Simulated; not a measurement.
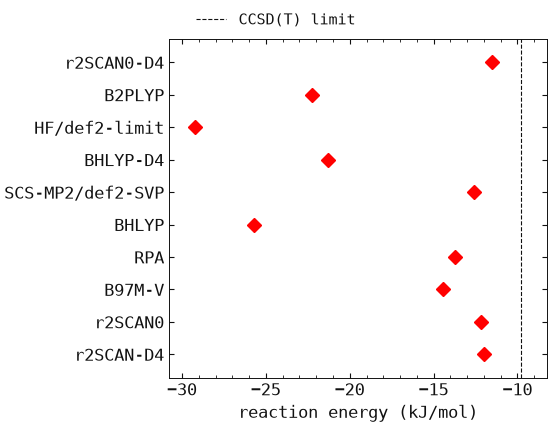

Electronic reaction energy of CH₃AlF₂S (FC[S][AlH][F]) + CH₄O (CO) → CH₄AlFO (C[O][AlH][F]) + CH₃FS (FCS) (SMILES in brackets) at several levels (functionals in def2-TZVPP unless a basis is named), isolated molecules at PBE0-D4 triple-zeta geometries, minima by their frequencies, no zero-point or thermal terms. The line is frozen-core CCSD(T) at the basis limit (MP2 extrapolated from triple and quadruple zeta, plus CCSD(T) less MP2 in a smaller set). B2PLYP and RPA hold a correlation term that converges slowly with the basis, so part of the distance to the limit is basis error. No dispersion term is added to B2PLYP, BHLYP and r2SCAN0. The distance of SCS-MP2/def2-SVP to the limit includes basis error.

**What do zero-point energy and temperature add?**

Zero-point change −5.7 kJ/mol; at 298.15 K and 1 bar the CCSD(T) limit plus thermal terms gives an enthalpy of reaction of −15.3 and a free energy of −20.9 kJ/mol (harmonic PBE0-D4 modes, ideal gas).

**Which level comes closest to the line (CCSD(T) limit), and which misses most?**

Closest r2SCAN0-D4 (−11.5 kJ/mol), against −9.8 kJ/mol; farthest HF/def2-limit (−29.2 kJ/mol).

Caveats: one conformer of each flexible molecule.
